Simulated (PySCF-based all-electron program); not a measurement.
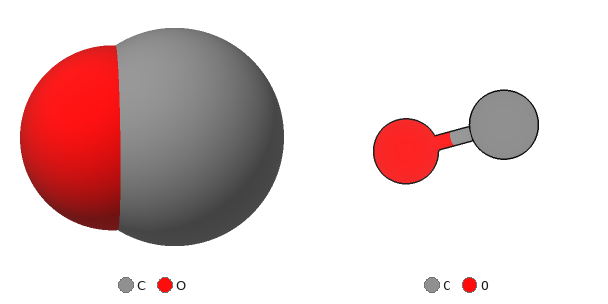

Source: calculation with PySCF-based all-electron program.

Two views of one molecule.

Geometry: a fixed input geometry, not necessarily a minimum.

What does the picture show?

Formula CO.
